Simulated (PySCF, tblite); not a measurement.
# C16H16O3S: electronic excitations, NMR shifts, part 2 of 2

tblite 0.8.0 and PySCF 2.14.0. Atoms count from 0.

## 4. NMR shifts: GIAO KT3/pcSseg-1

What the job is given:

```
{"job": {"kind": "nmr", "xc": "KT3", "basis": "pcSseg-1", "pop": false}, "charge": 0, "multiplicity": 1}
C     -1.228726    -2.074608    -0.666273
C     -0.273988    -1.196418     0.118238
C      0.289415    -1.899264     1.341994
C     -0.751126     0.194079     0.456643
O     -0.118102     0.884935     1.226874
C     -2.028773     0.652752    -0.149831
C     -3.092389     0.936108     0.701503
C     -4.310526     1.333399     0.180728
C     -4.465942     1.477578    -1.187583
C     -3.396101     1.235490    -2.033749
C     -2.179458     0.819740    -1.522821
S      1.185225    -0.921389    -1.020468
O      0.749105    -0.090178    -2.112173
O      1.694061    -2.226160    -1.351880
C      2.448811    -0.044950    -0.092472
C      2.460816     1.335779    -0.086393
C      3.442412     1.994418     0.636066
C      4.395139     1.267837     1.332750
C      4.381131    -0.118155     1.304825
C      3.400331    -0.781398     0.587269
H     -1.429846    -1.648891    -1.645659
H     -0.768080    -3.049963    -0.810007
H     -2.171031    -2.197941    -0.133810
H      0.939731    -2.710796     1.023435
H     -0.520017    -2.313051     1.942582
H      0.856106    -1.199473     1.953953
H     -2.958988     0.830721     1.768015
H     -5.137086     1.534168     0.845660
H     -5.417057     1.788317    -1.593554
H     -3.509428     1.366133    -3.099497
H     -1.336995     0.649698    -2.175971
H      1.715297     1.873518    -0.648936
H      3.465593     3.073434     0.654280
H      5.157653     1.784174     1.897100
H      5.133906    -0.680381     1.836982
H      3.372578    -1.857510     0.526858
```

Method: GIAO KT3/pcSseg-1 NMR shielding, non-relativistic, gas phase.

Standard output:

```text
start: PBE on a coarse grid of 30286 points
cycle   1  E = -1241.0983798518  dE =  3.735e+00  |g| = 1.642e+00  |ddm| = 6.359e+00
cycle   2  E = -1238.1778975811  dE =  2.920e+00  |g| = 4.186e+00  |ddm| = 7.065e+00
cycle   3  E = -1241.4943742655  dE = -3.316e+00  |g| = 7.130e-01  |ddm| = 6.235e+00
cycle   4  E = -1241.6074858150  dE = -1.131e-01  |g| = 2.886e-01  |ddm| = 1.175e+00
cycle   5  E = -1241.6209747733  dE = -1.349e-02  |g| = 1.702e-01  |ddm| = 4.236e-01
cycle   6  E = -1241.6275776229  dE = -6.603e-03  |g| = 4.050e-02  |ddm| = 1.967e-01
cycle   7  E = -1241.6278815384  dE = -3.039e-04  |g| = 1.640e-02  |ddm| = 5.181e-02
cycle   8  E = -1241.6279342783  dE = -5.274e-05  |g| = 6.916e-03  |ddm| = 2.114e-02
final grid: 276183 points
cycle   9  E = -1259.0357021185  dE = -4.412e-02  |g| = 2.443e-01  |ddm| = 1.048e+00
cycle  10  E = -1258.9859446652  dE =  4.976e-02  |g| = 5.482e-01  |ddm| = 8.283e-01
cycle  11  E = -1259.0424428949  dE = -5.650e-02  |g| = 1.093e-01  |ddm| = 6.839e-01
cycle  12  E = -1259.0444005519  dE = -1.958e-03  |g| = 4.714e-02  |ddm| = 1.617e-01
cycle  13  E = -1259.0449079547  dE = -5.074e-04  |g| = 1.085e-02  |ddm| = 6.404e-02
cycle  14  E = -1259.0449382297  dE = -3.028e-05  |g| = 2.295e-03  |ddm| = 1.464e-02
cycle  15  E = -1259.0449376075  dE =  6.222e-07  |g| = 1.109e-03  |ddm| = 3.766e-03
cycle  16  E = -1259.0449384222  dE = -8.146e-07  |g| = 5.170e-04  |ddm| = 1.505e-03
cycle  17  E = -1259.0449386671  dE = -2.449e-07  |g| = 1.023e-04  |ddm| = 6.812e-04
cycle  18  E = -1259.0449368241  dE =  1.843e-06  |g| = 4.496e-05  |ddm| = 1.760e-04
converged SCF energy = -1259.0449368241

GIAO shielding tensors (ppm)
atom      isotropic    diamagn.    paramagn.     s11        s22        s33       span
  0 C      163.718     249.768     -86.049    151.816    163.369    175.970     24.154
  1 C      107.448     268.372    -160.924     85.275     96.963    140.105     54.830
  2 C      158.684     252.066     -93.383    144.188    150.038    181.824     37.636
  3 C      -13.044     253.534    -266.578    -86.441    -44.493     91.802    178.243
  4 O     -296.770     410.476    -707.246   -858.808   -365.425    333.923   1192.731
  5 C       49.863     266.733    -216.870    -32.269     28.432    153.425    185.694
  6 C       65.070     246.474    -181.405    -31.856     55.661    171.403    203.259
  7 C       62.999     252.465    -189.466    -37.211     52.181    174.027    211.239
  8 C       61.551     251.446    -189.895    -38.824     49.235    174.243    213.067
  9 C       63.475     251.780    -188.305    -36.498     51.490    175.431    211.929
 10 C       63.422     252.286    -188.864    -26.885     34.911    182.239    209.123
 11 S      215.875    1058.931    -843.056     75.126    231.608    340.890    265.765
 12 O      135.441     408.369    -272.928     77.808    135.016    193.499    115.692
 13 O      142.637     401.398    -258.761     98.573    131.805    197.533     98.960
 14 C       52.808     269.392    -216.584    -19.919     49.895    128.448    148.367
 15 C       58.434     249.930    -191.497    -35.949     35.815    175.435    211.384
 16 C       63.136     252.678    -189.541    -34.628     51.182    172.856    207.485
 17 C       58.387     251.183    -192.796    -43.183     43.928    174.416    217.599
 18 C       63.240     251.994    -188.754    -35.125     52.539    172.305    207.430
 19 C       61.652     245.393    -183.741    -31.982     42.666    174.273    206.256
 20 H       29.549      34.145      -4.597     25.668     28.412     34.566      8.898
 21 H       30.043      32.631      -2.588     25.304     29.233     35.591     10.287
 22 H       30.827      32.841      -2.015     26.258     30.900     35.322      9.064
 23 H       30.174      35.394      -5.220     26.709     29.641     34.172      7.463
 24 H       30.752      33.507      -2.755     25.869     29.047     37.340     11.471
 25 H       29.900      36.294      -6.394     26.033     30.190     33.477      7.444
 26 H       24.808      35.054     -10.245     21.267     23.361     29.797      8.531
 27 H       24.398      28.709      -4.311     21.041     25.032     27.120      6.079
 28 H       24.352      27.284      -2.932     21.184     25.413     26.461      5.277
 29 H       24.270      30.680      -6.409     20.773     24.446     27.592      6.819
 30 H       22.977      37.037     -14.060     17.884     21.419     29.628     11.744
 31 H       24.166      36.115     -11.950     20.598     22.148     29.750      9.152
 32 H       24.236      31.016      -6.780     20.625     24.706     27.377      6.751
 33 H       24.162      27.376      -3.213     20.918     25.197     26.372      5.454
 34 H       24.205      28.078      -3.873     20.562     24.856     27.197      6.634
 35 H       23.985      34.119     -10.134     19.884     22.269     29.803      9.919
```

Wall time 26 s (1 thread of AMD EPYC 9R45, shared host); peak memory 0.66 GiB.

Shifts follow as δ = σ(reference) − σ, with reference shieldings (ppm) from runs at the same level and on the same kind of geometry: $^{1}$H TMS 31.76, $^{13}$C TMS 184.7, $^{17}$O H2O 330.8. The references are single molecules in the gas phase, so shifts against H2O, NH3, PH3, H3PO4 or CFCl3 are not on the usual liquid scales and can be off by tens of ppm. Atoms listed in one row are averaged.

```csv
atoms,environment,σ (ppm),δ (ppm)
C3,ketone carbonyl carbon,-13.0,197.8
C5,substituted aromatic carbon,49.9,134.9
C14,aromatic carbon bearing sulfur,52.8,131.9
C17,aromatic CH,58.4,126.3
"C15, C19",aromatic CH,60.0,124.7
C8,aromatic CH,61.6,123.2
"C16, C18",aromatic CH,63.2,121.5
"C7, C9",aromatic CH,63.2,121.5
"C6, C10",aromatic CH,64.2,120.5
C1,"fully substituted sp3 carbon bonded to S, α to a carbonyl",107.4,77.3
"C0, C2",methyl carbon,161.2,23.5
"H26, H30",hydrogen on an aromatic CH,23.89,7.87
"H31, H35",hydrogen on an aromatic CH,24.08,7.68
H33,hydrogen on an aromatic CH,24.16,7.60
"H32, H34",hydrogen on an aromatic CH,24.22,7.54
"H27, H29",hydrogen on an aromatic CH,24.33,7.43
H28,hydrogen on an aromatic CH,24.35,7.41
"H20, H21, H22, H23, H24, H25",hydrogen on a methyl carbon,30.21,1.55
O4,ketone oxygen,-296.8,627.6
"O12, O13",S=O oxygen,139.0,191.7
S11,sulfone sulfur,216,–
```

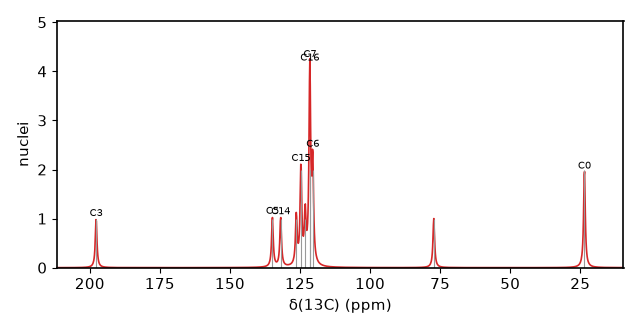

$^{13}$C lines at the computed shifts, without couplings. Lines are broadened to a width of 0.70 ppm (Lorentzian).

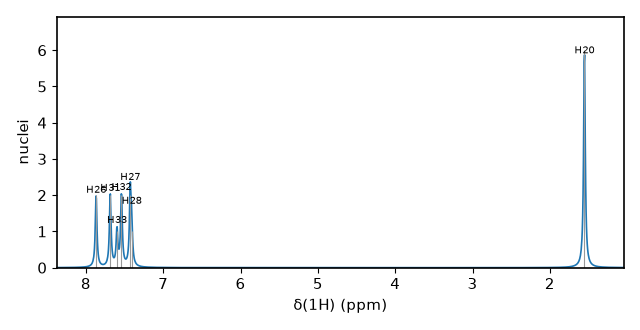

$^{1}$H lines at the computed shifts, without couplings. Lines are broadened to a width of 0.03 ppm (Lorentzian).

Ring of atoms C5, C6, C7, C8, C9, C10: NICS(0) -8.8, NICS(1) -10.8, NICS(1)zz -27.5 ppm (means of both faces).

Ring of atoms C14, C15, C16, C17, C18, C19: NICS(0) -9.2, NICS(1) -10.9, NICS(1)zz -27.9 ppm (means of both faces).

## 5. What came out

The summary covers parts 1 to 2.

| quantity | value |
| --- | --- |
| lowest singlet (PBE0/6-31G*) | 3.98 eV (312 nm), f = 0.002 |
| brightest single state of those computed | state 2, 5.01 eV, f = 0.098 |
| lowest triplet | 3.36 eV |
| surface potential, least and greatest | -1.63 V and 1.07 V |
| $^{13}$C shifts against TMS (KT3/pcSseg-1, means over atoms taken as alike) | 197.8, 134.9, 131.9, 126.3, 124.7, 123.2, 121.5, 121.5, 120.5, 77.3, 23.5 ppm |
| $^{1}$H shifts against TMS (KT3/pcSseg-1, means over atoms taken as alike) | 7.87, 7.68, 7.60, 7.54, 7.43, 7.41, 1.55 ppm |
| $^{17}$O shifts against H2O (KT3/pcSseg-1, means over atoms taken as alike) | 627.6, 191.7 ppm |
| shieldings of S (KT3/pcSseg-1) | S11 215.9 ppm |

What this shows: The first singlet state (HOMO→LUMO 0.63, HOMO−2→LUMO 0.13) lies at 3.98 eV and is weak; of the 6 states computed, the strongest absorption comes from states 2 to 3 together at 5.01 eV. The lowest triplet lies 0.62 eV below the lowest singlet. At PBE0/6-31G*, counted by nearest atom on the grid, the HOMO lies on O4 36 %; C5 17 %, the LUMO on C3 31 %; O4 22 %. The most deshielded carbon is C3 (ketone carbonyl carbon), at 197.8 ppm: low-lying n→π* states of the double bond to the heteroatom give a large paramagnetic term (-267 ppm). At KT3/pcSseg-1: The widest tensor belongs to O4: span 1193 ppm, with a paramagnetic part of -707 ppm. NICS(1)zz of -28 ppm above the planar ring from C5 marks a diatropic (aromatic) ring current. NICS(1)zz of -28 ppm above the planar ring from C14 marks a diatropic (aromatic) ring current.
